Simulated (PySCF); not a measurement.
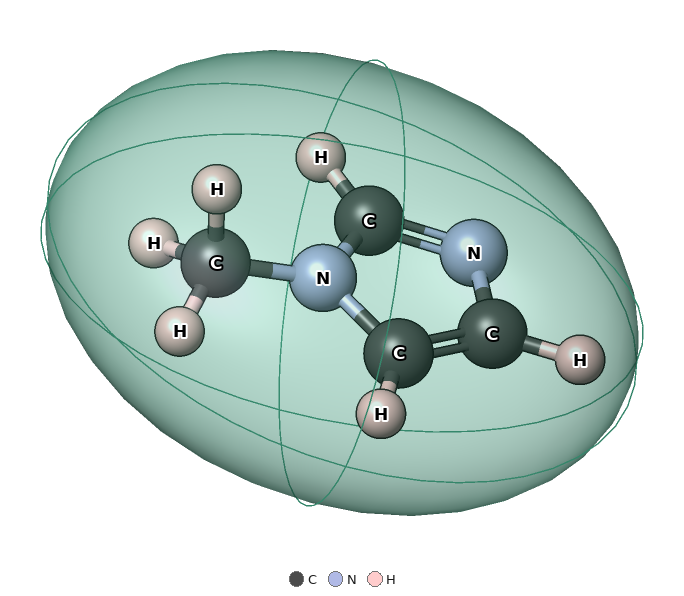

The ellipsoid shows the static dipole polarisability: its half-axes are proportional to the principal values. Geometry: a frame of a GFN2-xTB molecular-dynamics simulation, not a minimum. Computed with PBE0/def2-SVPD (PySCF 2.14.0).

**Give the principal values, the mean and the anisotropy.**

Principal values 41.0, 62.2, 71.2 bohr³; mean 58.2 bohr³ (8.62 Å³); anisotropy 26.9 bohr³, so the longest axis is 1.74 times the shortest.

Cost: the TDDFT PBE0/def2-SVPD run behind this (12 atoms in its input) took 16 s (wall time) on one thread of Intel Xeon Platinum 8259CL, with a peak memory of 0.72 GiB. The host was shared, so the time is rough.
